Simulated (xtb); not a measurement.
# CH6OSeSi (SMILES O[SiH2]C[SeH]): GFN2-xTB

Aim: the energy change on altering one bond length of CH6OSeSi at GFN2-xTB, from 2 runs. 

The results are computed with xtb 6.7.1.

16 further runs of the same task are left out: 16 set aside as unsound or not needed.

**1. The structure to begin with**

CH6OSeSi: 10 atoms, total charge 0, spin state singlet. SMILES: `O[SiH2]C[SeH]`. The shape comes from GFN2-xTB, which is rough for such elements, and wasn't checked as a minimum. This is one conformer, not always the lowest.

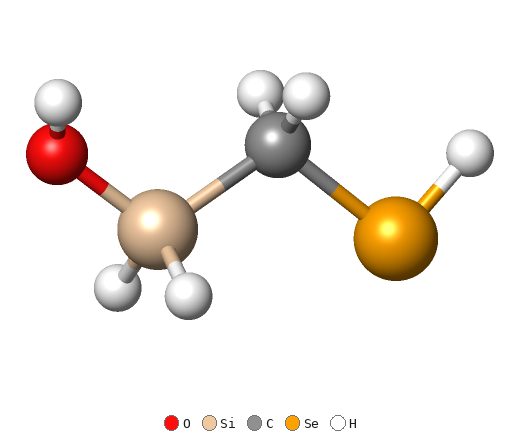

The structure, seen from a chosen angle (oxygen red, silicon light orange, carbon grey, selenium orange, hydrogen white).

**2. Energy and gradient at GFN2-xTB**

start.xyz

```xyz
10
start
O     -0.74201     2.13976     0.13572
Si     0.18995     0.90562     0.63138
C     -0.18746    -0.66567    -0.38992
Se     0.88966    -2.16332     0.29587
H     -0.73131     2.48147    -0.75416
H     -0.24416     0.74057     2.00996
H      1.61377     1.20982     0.47281
H     -1.23406    -0.95692    -0.30814
H      0.06462    -0.54754    -1.44385
H      0.38101    -3.14379    -0.64968
```

Run with:

```sh
$ xtb start.xyz -c 0 --grad -P 1 | tee xtb.out
```

The program printed:

```text
* xtb version 6.7.1
[...]
          :  # basis functions                  34          :
[...]
          :  # electrons                        26          :
[...]
          :  Hamiltonian                  GFN2-xTB          :
[...]
          :  net charge                          0          :
          :  unpaired electrons                  0          :
[...]
   *** convergence criteria satisfied after 13 iterations ***
[...]
         ::                     SUMMARY                     ::
         :::::::::::::::::::::::::::::::::::::::::::::::::::::
         :: total energy             -14.201211205966 Eh    ::
         :: gradient norm              0.000469882163 Eh/a0 ::
         :: HOMO-LUMO gap              4.099540888652 eV    ::
         ::.................................................::
         :: SCC energy               -14.306719972320 Eh    ::
         :: -> isotropic ES            0.040728689287 Eh    ::
         :: -> anisotropic ES          0.002096998845 Eh    ::
         :: -> anisotropic XC          0.001894360905 Eh    ::
         :: -> dispersion             -0.005879359245 Eh    ::
         :: repulsion energy           0.105508766354 Eh    ::
         :: add. restraining           0.000000000000 Eh    ::
         :: total charge               0.000000000000 e     ::
         :::::::::::::::::::::::::::::::::::::::::::::::::::::
[...]
        13        2.0000           -0.3655644              -9.9475 (HOMO)
        14                         -0.2149090              -5.8480 (LUMO)
[...]
     #   Z          covCN         q      C6AA      α(0)
     1   8 O        1.576    -0.476    22.423     6.390
     2  14 Si       3.593     0.526    97.565    18.978
     3   6 C        3.687    -0.118    22.969     6.860
     4  34 Se       1.999    -0.319   246.703    27.369
     5   1 H        0.808     0.307     0.700     1.314
     6   1 H        0.921    -0.057     4.262     3.229
     7   1 H        0.918    -0.074     4.723     3.399
     8   1 H        0.925     0.040     2.452     2.449
     9   1 H        0.925     0.035     2.516     2.480
    10   1 H        0.924     0.135     1.495     1.912
[...]
molecular dipole:
                 x           y           z       tot (Debye)
 q only:       -0.252       0.708      -0.590
   full:       -0.401       0.621      -0.955       3.070
molecular quadrupole (traceless):
[...]
          | TOTAL ENERGY              -14.201211205966 Eh   |
          | GRADIENT NORM               0.000469882163 Eh/α |
          | HOMO-LUMO GAP               4.099540888652 eV   |
           -------------------------------------------------
[...]
```

Standard error:

```text
normal termination of xtb
```

It took 0.034 s on 1 thread of Intel Xeon Platinum 8375C at 2.90GHz (Ice Lake), shared host.

**3. The distorted shape at the same level**

.CHRG

```
0
```

.UHF

```
0
```

in.coord

```
$coord angs
    -0.9436650     2.0452600     0.9788270  O
    -0.0117050     0.8111200     1.4744870  Si
    -0.3891150    -0.7601700     0.4531870  C
     0.6880050    -2.2578200     1.1389770  Se
    -0.9329650     2.3869700     0.0889470  H
    -0.4458150     0.6460700     2.8530670  H
     1.4121150     1.1153200     1.3159170  H
    -1.4357150    -1.0514200     0.5349670  H
     0.0646200    -0.5475400    -1.4438500  H
     0.1793550    -3.2382900     0.1934270  H
$end
```

Run with:

```sh
$ xtb in.coord --grad --json | tee run.log
```

The program printed:

```text
* xtb version 6.7.1
[...]
          :  # basis functions                  34          :
[...]
          :  # electrons                        26          :
[...]
          :  Hamiltonian                  GFN2-xTB          :
[...]
          :  net charge                          0          :
          :  unpaired electrons                  0          :
[...]
   *** convergence criteria satisfied after 14 iterations ***
[...]
         ::                     SUMMARY                     ::
         :::::::::::::::::::::::::::::::::::::::::::::::::::::
         :: total energy             -14.098246218735 Eh    ::
         :: gradient norm              0.071523949229 Eh/a0 ::
         :: HOMO-LUMO gap              2.084957241067 eV    ::
         ::.................................................::
         :: SCC energy               -14.186867516296 Eh    ::
         :: -> isotropic ES            0.039076302288 Eh    ::
         :: -> anisotropic ES          0.002481666736 Eh    ::
         :: -> anisotropic XC          0.002898581212 Eh    ::
         :: -> dispersion             -0.006747848275 Eh    ::
         :: repulsion energy           0.088621297560 Eh    ::
         :: add. restraining           0.000000000000 Eh    ::
         :: total charge               0.000000000000 e     ::
         :::::::::::::::::::::::::::::::::::::::::::::::::::::
[...]
        13        2.0000           -0.3737464             -10.1702 (HOMO)
        14                         -0.2971256              -8.0852 (LUMO)
[...]
     #   Z          covCN         q      C6AA      α(0)
     1   8 O        1.576    -0.475    22.406     6.387
     2  14 Si       3.593     0.519    97.737    18.995
     3   6 C        2.763    -0.085    30.097     8.984
     4  34 Se       1.998    -0.261   244.649    27.255
     5   1 H        0.808     0.309     0.694     1.308
     6   1 H        0.921    -0.047     4.028     3.139
     7   1 H        0.918    -0.073     4.705     3.392
     8   1 H        0.925     0.060     2.200     2.319
     9   1 H        0.000    -0.089    12.960     6.583
    10   1 H        0.924     0.142     1.447     1.881
[...]
molecular dipole:
                 x           y           z       tot (Debye)
 q only:       -0.266       0.480      -0.095
   full:       -0.364       0.292      -0.354       1.489
molecular quadrupole (traceless):
[...]
          | TOTAL ENERGY              -14.098246218735 Eh   |
          | GRADIENT NORM               0.071523949229 Eh/α |
          | HOMO-LUMO GAP               2.084957241067 eV   |
           -------------------------------------------------
[...]
```

Standard error:

```text
normal termination of xtb
```

Run time: 0.034 s. Hardware: 1 thread of Intel Xeon Platinum 8375C at 2.90GHz (Ice Lake), shared host.

**4. Results**

At GFN2-xTB:

| quantity | value |
| --- | --- |
| first shape: total energy | -14.20121 Eh |
| first shape: dipole moment | 3.07 D |
| first shape: HOMO energy | -9.95 eV |
| first shape: LUMO energy | -5.85 eV |
| first shape: HOMO–LUMO gap | 4.10 eV |
| first shape: dispersion energy | -15.44 kJ/mol |
| first shape: largest force on an atom | 0.016 eV/Å |
| first shape: mean polarisability (D4 model) | 74.4 bohr³ |
| distorted shape: total energy | -14.09825 Eh |
| distorted shape: dipole moment | 1.49 D |
| distorted shape: HOMO energy | -10.17 eV |
| distorted shape: LUMO energy | -8.09 eV |
| distorted shape: HOMO–LUMO gap | 2.08 eV |
| distorted shape: dispersion energy | -17.72 kJ/mol |
| distorted shape: largest force on an atom | 2.975 eV/Å |
| distorted shape: mean polarisability (D4 model) | 80.2 bohr³ |
| energy change with the C3–H9 bond stretched from 1.090 to 1.962 Å | 2.802 eV |

What this shows: With the C3–H9 bond stretched from 1.090 to 1.962 Å the energy rises by 2.80 eV (270 kJ/mol).
